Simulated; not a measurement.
# Band gap in an electric field: 1T-CdF₂ five layers, AA

Runs of 1T-CdF₂ five layers, AA, by PBE; each point is a run of its own.

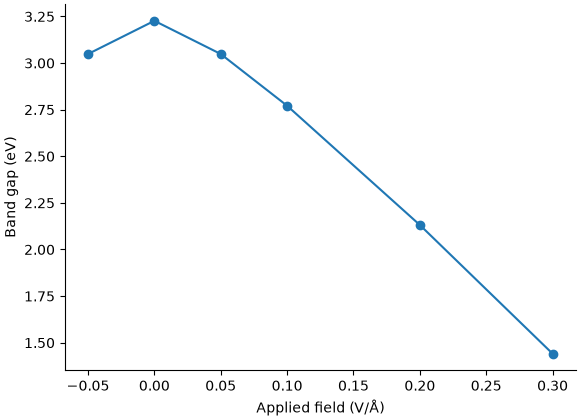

Without a field the gap is 3.23 eV; at 0.3 V/Å it is 1.44 eV.

```
Applied field (V/Å)  Band gap (eV)
              −0.05           3.05
                  0           3.23
               0.05           3.05
                0.1           2.77
                0.2           2.13
                0.3           1.44
```

Values given without a source come from calculations.

Wall times in the study that this comes from, which may hold more runs than are used here (PBE-D3(BJ), CdF2, 15 atoms, k-mesh 18×18×1, cutoff 420 eV), all on 4 threads of Arm Neoverse V1, shared host:

| run | runs | wall time |
| --- | --- | --- |
| SCF, bands and DOS | 2 | 2.4 to 2.6 min each |
| SCF and bands | 4 | 2.1 min each |
